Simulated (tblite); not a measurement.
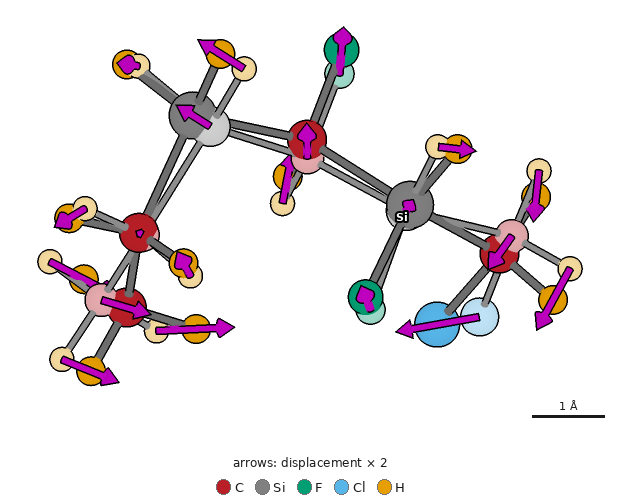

A relaxation of C4H11ClF2Si2. The starting structure is drawn faded, the final one solid; purple arrows show the displacements, magnified 2 times. The two geometries are superimposed by the best rigid fit.

Style: ball-and-stick. Shown from a free direction.

These are results of GFN2-xTB geometry optimisation, gas phase in tblite, not measurements. 

### What happened in the run?

The atom that moves furthest after the best rigid fit is the Cl atom (0.60 Å). Largest moves by element: Cl 0.60 Å, H 0.59 Å, F 0.49 Å, C 0.37 Å, Si 0.29 Å. Near-neighbour distances that change, for instance: Si–Si 2.980 → 3.282 Å, C–Si 1.838 → 1.929 Å, C–Si 1.833 → 1.905 Å, C–Si 1.860 → 1.909 Å. Bond angles that change, for instance: Si–C–Si 108.6° → 117.8°, C–Si–H 112.5° → 107.1°, C–Si–H 106.1° → 111.5°. Over 156 geometry steps the energy falls by 7.12 kcal/mol. The run took 1.4 s on 1 thread of Intel(R) Xeon(R) 6975P-C (shared host).
